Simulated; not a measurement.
Molecular dynamics of GeH5Cl (part 1 of 3)

The run: molecular dynamics of GeH5Cl. Method and program: RKS revPBE-D4/def2-SVP.

It belongs to a series of runs on one base structure; here: dynamics from the highest image of the converged band. Figures and captions count atoms from 1; the log counts them from 0 in places.

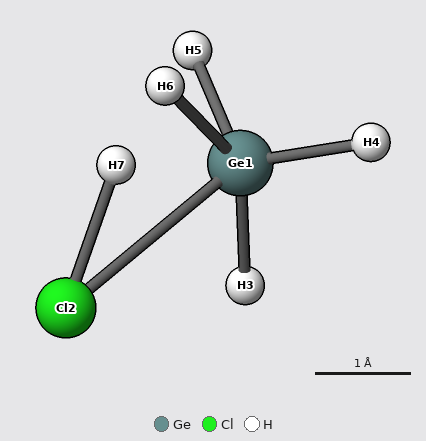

**Figure 1.** The starting structure (ball-and-stick view, seen at a tilt; atoms are numbered from 1 in the order of the input). Sticks mark near contacts. Bond lengths as drawn: Cl–Ge 2.70 Å, Cl–H 1.62 Å and Ge–H 1.55 to 1.85 Å.

Summary

| quantity | value |
| --- | --- |
| outcome | finished |
| mean temperature over the second half | 2577 K |
| trajectory | 200 steps, 100 fs |
| ensemble | nve |
| temperature in the input | 300.0 K |
| time step | 0.5 fs |
| potential energy (last step) | −69103.9789 eV |
| mean-field energy (last step) | −69103.7739 eV |
| largest force (length of the vector) (last step) | 2.572 eV/Å |
| hardware | 1 thread of Intel Xeon @ 2.50GHz (Skylake/Cascade Lake), 32 GiB of memory available, shared host |
| wall time | 5.6 min |
| peak memory | 0.17 GiB |

Notes

So short a trajectory is not equilibrated.

Input file
```yaml
crystal:
  periodic: [false, false, false]
  atoms:
    - { symbol: Ge, position_ang: [-0.181815, 0.0, -0.125097] }
    - { symbol: Cl, position_ang: [-0.052838, 0.0, 2.576504] }
    - { symbol: H, position_ang: [1.355622, 0.0, 0.086438] }
    - { symbol: H, position_ang: [-0.607828, 1.310104, -0.838298] }
    - { symbol: H, position_ang: [-0.607828, -1.310104, -0.838298] }
    - { symbol: H, position_ang: [-1.830082, 0.0, 0.725623] }
    - { symbol: H, position_ang: [-1.326331, 0.0, 1.571126] }
basis:
  gaussian: { orbitals: def2-SVP }
hamiltonian:
  xc: revpbe
  dispersion: d4
md:
  timestep: 0.5
  n_steps: 200
  ensemble: nve
  temperature: 300.0
  initial_velocities: maxwell_boltzmann
  seed: 10547
```

Launch command:
```bash
dft run input.yaml --threads 1 --pin off --max-ram 2048MiB --backend cpu --events-out ev --progress --plain --runs-dir out
```

Log
```
Engine: dft, x86_64-unknown-linux-gnu
Functional definition: revPBE
  parameter kappa = 1.245
  parameter beta = 0.06672455060314922
  exchange = pbe_x(kappa = kappa, mu = beta*pi^2/3)
  correlation = pbe_c(beta = beta)
836 factors; their error is unknown
mean field evaluation 1: about -69101.6605 eV, gradient 2.4e1 eV
mean field evaluation 2: about -69101.0837 eV, gradient 3.2e1 eV
mean field evaluation 4: about -69102.6024 eV, gradient 2.5e0 eV
mean field evaluation 8: about -69102.6158 eV, gradient 6.3e-2 eV
mean field evaluation 16: about -69102.5677 eV, gradient 2.0e-5 eV
mean field -69102.56770051 eV, -2539.4725235911 hartree, gradient 2.0e-5 eV, S^2 0.000000; 0 other end points of the search recorded, 0 dependent functions left out
the calculation of the forces begins
reference -69102.56773849 eV, -2539.4725249869 hartree; 27, 27 occupied and 48, 48 virtual orbitals, 836 factors
md step     0: t =     0.00 fs  T =   300.0 K  F+E_penalty+E_count = -69102.90583286 eV  E_kin = 0.193890 eV  conserved = -69102.71194286 eV  (26 SCF iters)
these checks for a lower state are left out or cut short: starts, cluster_reference, orbital_swaps, neighbouring_geometries, increment
836 factors; their error is unknown
mean field -69102.56942083 eV, -2539.4725868117 hartree, gradient 2.0e-5 eV, S^2 0.000000; 0 other end points of the search recorded, 0 dependent functions left out
the calculation of the forces begins
reference -69102.56945874 eV, -2539.4725882049 hartree; 27, 27 occupied and 48, 48 virtual orbitals, 836 factors
md step     1: t =     0.50 fs  T =   296.9 K  F+E_penalty+E_count = -69102.90384574 eV  E_kin = 0.191912 eV  conserved = -69102.71193393 eV  (27 SCF iters, 3 dispersion substeps)
[... from here on the SCF iterations and repeated set-up lines of each step are left out, up to the last step ...]
md step     2: t =     1.00 fs  T =   288.1 K  F+E_penalty+E_count = -69102.89811041 eV  E_kin = 0.186206 eV  conserved = -69102.71190444 eV  (27 SCF iters, 3 dispersion substeps)
md step     3: t =     1.50 fs  T =   273.8 K  F+E_penalty+E_count = -69102.88882368 eV  E_kin = 0.176968 eV  conserved = -69102.71185551 eV  (27 SCF iters, 3 dispersion substeps)
md step     4: t =     2.00 fs  T =   254.8 K  F+E_penalty+E_count = -69102.87649401 eV  E_kin = 0.164703 eV  conserved = -69102.71179106 eV  (27 SCF iters, 3 dispersion substeps)
md step     5: t =     2.50 fs  T =   232.4 K  F+E_penalty+E_count = -69102.86194889 eV  E_kin = 0.150232 eV  conserved = -69102.71171734 eV  (27 SCF iters, 3 dispersion substeps)
md step     6: t =     3.00 fs  T =   208.3 K  F+E_penalty+E_count = -69102.84623936 eV  E_kin = 0.134598 eV  conserved = -69102.71164136 eV  (27 SCF iters, 3 dispersion substeps)
md step     7: t =     3.50 fs  T =   184.0 K  F+E_penalty+E_count = -69102.83051029 eV  E_kin = 0.118941 eV  conserved = -69102.71156921 eV  (27 SCF iters, 3 dispersion substeps)
md step     8: t =     4.00 fs  T =   161.5 K  F+E_penalty+E_count = -69102.81587782 eV  E_kin = 0.104371 eV  conserved = -69102.71150657 eV  (27 SCF iters, 3 dispersion substeps)
md step     9: t =     4.50 fs  T =   142.1 K  F+E_penalty+E_count = -69102.80332556 eV  E_kin = 0.091868 eV  conserved = -69102.71145732 eV  (27 SCF iters, 3 dispersion substeps)
md step    10: t =     5.00 fs  T =   127.2 K  F+E_penalty+E_count = -69102.79362926 eV  E_kin = 0.082204 eV  conserved = -69102.71142487 eV  (28 SCF iters, 3 dispersion substeps)
md step    11: t =     5.50 fs  T =   117.4 K  F+E_penalty+E_count = -69102.78730411 eV  E_kin = 0.075894 eV  conserved = -69102.71141023 eV  (28 SCF iters, 3 dispersion substeps)
md step    12: t =     6.00 fs  T =   113.2 K  F+E_penalty+E_count = -69102.78458186 eV  E_kin = 0.073169 eV  conserved = -69102.71141324 eV  (28 SCF iters, 3 dispersion substeps)
md step    13: t =     6.50 fs  T =   114.5 K  F+E_penalty+E_count = -69102.78541426 eV  E_kin = 0.073982 eV  conserved = -69102.71143196 eV  (28 SCF iters, 3 dispersion substeps)
md step    14: t =     7.00 fs  T =   120.8 K  F+E_penalty+E_count = -69102.78950734 eV  E_kin = 0.078045 eV  conserved = -69102.71146239 eV  (27 SCF iters, 3 dispersion substeps)
md step    15: t =     7.50 fs  T =   131.3 K  F+E_penalty+E_count = -69102.79638692 eV  E_kin = 0.084888 eV  conserved = -69102.71149853 eV  (27 SCF iters, 3 dispersion substeps)
md step    16: t =     8.00 fs  T =   145.4 K  F+E_penalty+E_count = -69102.80549246 eV  E_kin = 0.093959 eV  conserved = -69102.71153336 eV  (27 SCF iters, 3 dispersion substeps)
md step    17: t =     8.50 fs  T =   162.0 K  F+E_penalty+E_count = -69102.81628806 eV  E_kin = 0.104729 eV  conserved = -69102.71155953 eV  (27 SCF iters, 3 dispersion substeps)
md step    18: t =     9.00 fs  T =   180.7 K  F+E_penalty+E_count = -69102.82837586 eV  E_kin = 0.116805 eV  conserved = -69102.71157085 eV  (27 SCF iters, 3 dispersion substeps)
md step    19: t =     9.50 fs  T =   201.2 K  F+E_penalty+E_count = -69102.84159044 eV  E_kin = 0.130027 eV  conserved = -69102.71156394 eV  (25 SCF iters, 3 dispersion substeps)
md step    20: t =    10.00 fs  T =   223.6 K  F+E_penalty+E_count = -69102.85605213 eV  E_kin = 0.144514 eV  conserved = -69102.71153855 eV  (27 SCF iters, 3 dispersion substeps)
md step    21: t =    10.50 fs  T =   248.6 K  F+E_penalty+E_count = -69102.87216492 eV  E_kin = 0.160666 eV  conserved = -69102.71149870 eV  (27 SCF iters, 3 dispersion substeps)
md step    22: t =    11.00 fs  T =   277.1 K  F+E_penalty+E_count = -69102.89055086 eV  E_kin = 0.179098 eV  conserved = -69102.71145256 eV  (27 SCF iters, 3 dispersion substeps)
md step    23: t =    11.50 fs  T =   310.3 K  F+E_penalty+E_count = -69102.91192751 eV  E_kin = 0.200518 eV  conserved = -69102.71140963 eV  (27 SCF iters, 3 dispersion substeps)
md step    24: t =    12.00 fs  T =   349.0 K  F+E_penalty+E_count = -69102.93695692 eV  E_kin = 0.225576 eV  conserved = -69102.71138060 eV  (27 SCF iters, 3 dispersion substeps)
md step    25: t =    12.50 fs  T =   394.1 K  F+E_penalty+E_count = -69102.96609405 eV  E_kin = 0.254722 eV  conserved = -69102.71137231 eV  (27 SCF iters, 3 dispersion substeps)
md step    26: t =    13.00 fs  T =   445.8 K  F+E_penalty+E_count = -69102.99948182 eV  E_kin = 0.288094 eV  conserved = -69102.71138801 eV  (27 SCF iters, 3 dispersion substeps)
md step    27: t =    13.50 fs  T =   503.6 K  F+E_penalty+E_count = -69103.03691110 eV  E_kin = 0.325486 eV  conserved = -69102.71142551 eV  (27 SCF iters, 3 dispersion substeps)
md step    28: t =    14.00 fs  T =   566.9 K  F+E_penalty+E_count = -69103.07785903 eV  E_kin = 0.366382 eV  conserved = -69102.71147750 eV  (27 SCF iters, 3 dispersion substeps)
md step    29: t =    14.50 fs  T =   634.5 K  F+E_penalty+E_count = -69103.12159970 eV  E_kin = 0.410067 eV  conserved = -69102.71153274 eV  (26 SCF iters, 3 dispersion substeps)
md step    30: t =    15.00 fs  T =   705.2 K  F+E_penalty+E_count = -69103.16737395 eV  E_kin = 0.455796 eV  conserved = -69102.71157774 eV  (26 SCF iters, 3 dispersion substeps)
md step    31: t =    15.50 fs  T =   778.3 K  F+E_penalty+E_count = -69103.21458739 eV  E_kin = 0.502986 eV  conserved = -69102.71160152 eV  (26 SCF iters, 3 dispersion substeps)
md step    32: t =    16.00 fs  T =   853.1 K  F+E_penalty+E_count = -69103.26296698 eV  E_kin = 0.551365 eV  conserved = -69102.71160190 eV  (26 SCF iters, 3 dispersion substeps)
md step    33: t =    16.50 fs  T =   929.9 K  F+E_penalty+E_count = -69103.31258634 eV  E_kin = 0.600997 eV  conserved = -69102.71158928 eV  (26 SCF iters, 3 dispersion substeps)
md step    34: t =    17.00 fs  T =  1009.0 K  F+E_penalty+E_count = -69103.36371590 eV  E_kin = 0.652135 eV  conserved = -69102.71158051 eV  (26 SCF iters, 3 dispersion substeps)
md step    35: t =    17.50 fs  T =  1090.8 K  F+E_penalty+E_count = -69103.41657186 eV  E_kin = 0.704983 eV  conserved = -69102.71158926 eV  (26 SCF iters, 3 dispersion substeps)
md step    36: t =    18.00 fs  T =  1175.1 K  F+E_penalty+E_count = -69103.47111295 eV  E_kin = 0.759496 eV  conserved = -69102.71161659 eV  (26 SCF iters, 3 dispersion substeps)
md step    37: t =    18.50 fs  T =  1261.6 K  F+E_penalty+E_count = -69103.52701557 eV  E_kin = 0.815364 eV  conserved = -69102.71165163 eV  (26 SCF iters, 3 dispersion substeps)
md step    38: t =    19.00 fs  T =  1349.4 K  F+E_penalty+E_count = -69103.58382740 eV  E_kin = 0.872148 eV  conserved = -69102.71167924 eV  (24 SCF iters, 3 dispersion substeps)
md step    39: t =    19.50 fs  T =  1438.2 K  F+E_penalty+E_count = -69103.64118031 eV  E_kin = 0.929490 eV  conserved = -69102.71169078 eV  (26 SCF iters, 3 dispersion substeps)
md step    40: t =    20.00 fs  T =  1527.5 K  F+E_penalty+E_count = -69103.69890979 eV  E_kin = 0.987221 eV  conserved = -69102.71168883 eV  (26 SCF iters, 3 dispersion substeps)
md step    41: t =    20.50 fs  T =  1617.4 K  F+E_penalty+E_count = -69103.75700943 eV  E_kin = 1.045324 eV  conserved = -69102.71168493 eV  (26 SCF iters, 3 dispersion substeps)
md step    42: t =    21.00 fs  T =  1707.8 K  F+E_penalty+E_count = -69103.81546259 eV  E_kin = 1.103770 eV  conserved = -69102.71169287 eV  (26 SCF iters, 3 dispersion substeps)
md step    43: t =    21.50 fs  T =  1798.4 K  F+E_penalty+E_count = -69103.87405597 eV  E_kin = 1.162333 eV  conserved = -69102.71172259 eV  (26 SCF iters, 3 dispersion substeps)
md step    44: t =    22.00 fs  T =  1888.4 K  F+E_penalty+E_count = -69103.93225649 eV  E_kin = 1.220480 eV  conserved = -69102.71177614 eV  (26 SCF iters, 3 dispersion substeps)
md step    45: t =    22.50 fs  T =  1976.4 K  F+E_penalty+E_count = -69103.98919027 eV  E_kin = 1.277345 eV  conserved = -69102.71184522 eV  (25 SCF iters, 3 dispersion substeps)
md step    46: t =    23.00 fs  T =  2060.7 K  F+E_penalty+E_count = -69104.04375419 eV  E_kin = 1.331842 eV  conserved = -69102.71191209 eV  (25 SCF iters, 3 dispersion substeps)
md step    47: t =    23.50 fs  T =  2139.7 K  F+E_penalty+E_count = -69104.09487326 eV  E_kin = 1.382920 eV  conserved = -69102.71195374 eV  (25 SCF iters, 3 dispersion substeps)
md step    48: t =    24.00 fs  T =  2212.4 K  F+E_penalty+E_count = -69104.14184129 eV  E_kin = 1.429887 eV  conserved = -69102.71195453 eV  (25 SCF iters, 3 dispersion substeps)
md step    49: t =    24.50 fs  T =  2278.6 K  F+E_penalty+E_count = -69104.18456422 eV  E_kin = 1.472647 eV  conserved = -69102.71191675 eV  (25 SCF iters, 3 dispersion substeps)
md step    50: t =    25.00 fs  T =  2339.0 K  F+E_penalty+E_count = -69104.22352965 eV  E_kin = 1.511667 eV  conserved = -69102.71186276 eV  (25 SCF iters, 3 dispersion substeps)
md step    51: t =    25.50 fs  T =  2394.6 K  F+E_penalty+E_count = -69104.25948132 eV  E_kin = 1.547662 eV  conserved = -69102.71181921 eV  (25 SCF iters, 3 dispersion substeps)
md step    52: t =    26.00 fs  T =  2446.6 K  F+E_penalty+E_count = -69104.29301948 eV  E_kin = 1.581221 eV  conserved = -69102.71179826 eV  (25 SCF iters, 3 dispersion substeps)
md step    53: t =    26.50 fs  T =  2495.2 K  F+E_penalty+E_count = -69104.32442317 eV  E_kin = 1.612635 eV  conserved = -69102.71178821 eV  (27 SCF iters, 3 dispersion substeps)
md step    54: t =    27.00 fs  T =  2540.7 K  F+E_penalty+E_count = -69104.35381918 eV  E_kin = 1.642052 eV  conserved = -69102.71176684 eV  (27 SCF iters, 3 dispersion substeps)
md step    55: t =    27.50 fs  T =  2583.6 K  F+E_penalty+E_count = -69104.38151307 eV  E_kin = 1.669792 eV  conserved = -69102.71172126 eV  (26 SCF iters, 3 dispersion substeps)
md step    56: t =    28.00 fs  T =  2625.0 K  F+E_penalty+E_count = -69104.40817743 eV  E_kin = 1.696518 eV  conserved = -69102.71165932 eV  (26 SCF iters, 3 dispersion substeps)
md step    57: t =    28.50 fs  T =  2666.1 K  F+E_penalty+E_count = -69104.43473182 eV  E_kin = 1.723127 eV  conserved = -69102.71160443 eV  (25 SCF iters, 3 dispersion substeps)
md step    58: t =    29.00 fs  T =  2708.4 K  F+E_penalty+E_count = -69104.46199091 eV  E_kin = 1.750410 eV  conserved = -69102.71158054 eV  (26 SCF iters, 3 dispersion substeps)
md step    59: t =    29.50 fs  T =  2752.1 K  F+E_penalty+E_count = -69104.49029413 eV  E_kin = 1.778692 eV  conserved = -69102.71160173 eV  (26 SCF iters, 3 dispersion substeps)
md step    60: t =    30.00 fs  T =  2796.9 K  F+E_penalty+E_count = -69104.51929400 eV  E_kin = 1.807628 eV  conserved = -69102.71166598 eV  (26 SCF iters, 3 dispersion substeps)
md step    61: t =    30.50 fs  T =  2841.2 K  F+E_penalty+E_count = -69104.54799168 eV  E_kin = 1.836237 eV  conserved = -69102.71175422 eV  (26 SCF iters, 3 dispersion substeps)
md step    62: t =    31.00 fs  T =  2882.9 K  F+E_penalty+E_count = -69104.57502849 eV  E_kin = 1.863194 eV  conserved = -69102.71183467 eV  (26 SCF iters, 3 dispersion substeps)
md step    63: t =    31.50 fs  T =  2920.1 K  F+E_penalty+E_count = -69104.59916620 eV  E_kin = 1.887290 eV  conserved = -69102.71187599 eV  (25 SCF iters, 3 dispersion substeps)
md step    64: t =    32.00 fs  T =  2952.0 K  F+E_penalty+E_count = -69104.61976520 eV  E_kin = 1.907902 eV  conserved = -69102.71186366 eV  (25 SCF iters, 3 dispersion substeps)
md step    65: t =    32.50 fs  T =  2978.8 K  F+E_penalty+E_count = -69104.63700597 eV  E_kin = 1.925195 eV  conserved = -69102.71181074 eV  (25 SCF iters, 3 dispersion substeps)
md step    66: t =    33.00 fs  T =  3001.6 K  F+E_penalty+E_count = -69104.65169648 eV  E_kin = 1.939947 eV  conserved = -69102.71174968 eV  (25 SCF iters, 3 dispersion substeps)
md step    67: t =    33.50 fs  T =  3021.9 K  F+E_penalty+E_count = -69104.66477212 eV  E_kin = 1.953057 eV  conserved = -69102.71171465 eV  (24 SCF iters, 3 dispersion substeps)
md step    68: t =    34.00 fs  T =  3040.5 K  F+E_penalty+E_count = -69104.67679965 eV  E_kin = 1.965085 eV  conserved = -69102.71171447 eV  (23 SCF iters, 3 dispersion substeps)
md step    69: t =    34.50 fs  T =  3057.6 K  F+E_penalty+E_count = -69104.68784220 eV  E_kin = 1.976114 eV  conserved = -69102.71172834 eV  (24 SCF iters, 3 dispersion substeps)
md step    70: t =    35.00 fs  T =  3072.9 K  F+E_penalty+E_count = -69104.69775438 eV  E_kin = 1.986028 eV  conserved = -69102.71172646 eV  (24 SCF iters, 3 dispersion substeps)
md step    71: t =    35.50 fs  T =  3086.7 K  F+E_penalty+E_count = -69104.70661894 eV  E_kin = 1.994924 eV  conserved = -69102.71169474 eV  (24 SCF iters, 3 dispersion substeps)
md step    72: t =    36.00 fs  T =  3099.7 K  F+E_penalty+E_count = -69104.71495528 eV  E_kin = 2.003311 eV  conserved = -69102.71164459 eV  (24 SCF iters, 3 dispersion substeps)
md step    73: t =    36.50 fs  T =  3113.0 K  F+E_penalty+E_count = -69104.72355626 eV  E_kin = 2.011954 eV  conserved = -69102.71160223 eV  (24 SCF iters, 3 dispersion substeps)
md step    74: t =    37.00 fs  T =  3127.8 K  F+E_penalty+E_count = -69104.73309854 eV  E_kin = 2.021507 eV  conserved = -69102.71159104 eV  (24 SCF iters, 3 dispersion substeps)
md step    75: t =    37.50 fs  T =  3144.3 K  F+E_penalty+E_count = -69104.74377555 eV  E_kin = 2.032154 eV  conserved = -69102.71162197 eV  (23 SCF iters, 3 dispersion substeps)
md step    76: t =    38.00 fs  T =  3161.7 K  F+E_penalty+E_count = -69104.75512121 eV  E_kin = 2.043432 eV  conserved = -69102.71168944 eV  (24 SCF iters, 3 dispersion substeps)
md step    77: t =    38.50 fs  T =  3178.6 K  F+E_penalty+E_count = -69104.76608840 eV  E_kin = 2.054314 eV  conserved = -69102.71177419 eV  (24 SCF iters, 3 dispersion substeps)
md step    78: t =    39.00 fs  T =  3192.8 K  F+E_penalty+E_count = -69104.77536115 eV  E_kin = 2.063515 eV  conserved = -69102.71184615 eV  (25 SCF iters, 3 dispersion substeps)
md step    79: t =    39.50 fs  T =  3202.7 K  F+E_penalty+E_count = -69104.78181450 eV  E_kin = 2.069933 eV  conserved = -69102.71188137 eV  (23 SCF iters, 3 dispersion substeps)
md step    80: t =    40.00 fs  T =  3207.5 K  F+E_penalty+E_count = -69104.78488560 eV  E_kin = 2.073009 eV  conserved = -69102.71187634 eV  (23 SCF iters, 3 dispersion substeps)
md step    81: t =    40.50 fs  T =  3207.2 K  F+E_penalty+E_count = -69104.78463713 eV  E_kin = 2.072788 eV  conserved = -69102.71184906 eV  (24 SCF iters, 3 dispersion substeps)
md step    82: t =    41.00 fs  T =  3202.3 K  F+E_penalty+E_count = -69104.78147266 eV  E_kin = 2.069642 eV  conserved = -69102.71183058 eV  (23 SCF iters, 3 dispersion substeps)
md step    83: t =    41.50 fs  T =  3193.3 K  F+E_penalty+E_count = -69104.77567999 eV  E_kin = 2.063842 eV  conserved = -69102.71183811 eV  (23 SCF iters, 3 dispersion substeps)
md step    84: t =    42.00 fs  T =  3180.1 K  F+E_penalty+E_count = -69104.76717595 eV  E_kin = 2.055315 eV  conserved = -69102.71186067 eV  (23 SCF iters, 3 dispersion substeps)
md step    85: t =    42.50 fs  T =  3162.3 K  F+E_penalty+E_count = -69104.75566506 eV  E_kin = 2.043796 eV  conserved = -69102.71186953 eV  (24 SCF iters, 3 dispersion substeps)
md step    86: t =    43.00 fs  T =  3139.7 K  F+E_penalty+E_count = -69104.74106244 eV  E_kin = 2.029219 eV  conserved = -69102.71184328 eV  (24 SCF iters, 3 dispersion substeps)
md step    87: t =    43.50 fs  T =  3113.2 K  F+E_penalty+E_count = -69104.72381971 eV  E_kin = 2.012036 eV  conserved = -69102.71178359 eV  (23 SCF iters, 3 dispersion substeps)
md step    88: t =    44.00 fs  T =  3084.0 K  F+E_penalty+E_count = -69104.70490020 eV  E_kin = 1.993186 eV  conserved = -69102.71171454 eV  (23 SCF iters, 3 dispersion substeps)
md step    89: t =    44.50 fs  T =  3053.9 K  F+E_penalty+E_count = -69104.68541400 eV  E_kin = 1.973747 eV  conserved = -69102.71166735 eV  (23 SCF iters, 3 dispersion substeps)
md step    90: t =    45.00 fs  T =  3024.1 K  F+E_penalty+E_count = -69104.66613597 eV  E_kin = 1.954472 eV  conserved = -69102.71166440 eV  (23 SCF iters, 3 dispersion substeps)
md step    91: t =    45.50 fs  T =  2994.7 K  F+E_penalty+E_count = -69104.64715761 eV  E_kin = 1.935448 eV  conserved = -69102.71170938 eV  (24 SCF iters, 3 dispersion substeps)
md step    92: t =    46.00 fs  T =  2964.6 K  F+E_penalty+E_count = -69104.62782862 eV  E_kin = 1.916043 eV  conserved = -69102.71178536 eV  (25 SCF iters, 3 dispersion substeps)
md step    93: t =    46.50 fs  T =  2932.3 K  F+E_penalty+E_count = -69104.60701595 eV  E_kin = 1.895155 eV  conserved = -69102.71186112 eV  (23 SCF iters, 3 dispersion substeps)
md step    94: t =    47.00 fs  T =  2896.0 K  F+E_penalty+E_count = -69104.58358862 eV  E_kin = 1.871685 eV  conserved = -69102.71190334 eV  (24 SCF iters, 3 dispersion substeps)
md step    95: t =    47.50 fs  T =  2854.8 K  F+E_penalty+E_count = -69104.55692490 eV  E_kin = 1.845030 eV  conserved = -69102.71189527 eV  (24 SCF iters, 3 dispersion substeps)
md step    96: t =    48.00 fs  T =  2808.8 K  F+E_penalty+E_count = -69104.52717081 eV  E_kin = 1.815324 eV  conserved = -69102.71184721 eV  (23 SCF iters, 3 dispersion substeps)
md step    97: t =    48.50 fs  T =  2759.2 K  F+E_penalty+E_count = -69104.49508662 eV  E_kin = 1.783296 eV  conserved = -69102.71179038 eV  (23 SCF iters, 3 dispersion substeps)
md step    98: t =    49.00 fs  T =  2707.4 K  F+E_penalty+E_count = -69104.46156945 eV  E_kin = 1.749813 eV  conserved = -69102.71175646 eV  (23 SCF iters, 3 dispersion substeps)
md step    99: t =    49.50 fs  T =  2654.2 K  F+E_penalty+E_count = -69104.42718687 eV  E_kin = 1.715435 eV  conserved = -69102.71175155 eV  (23 SCF iters, 3 dispersion substeps)
```
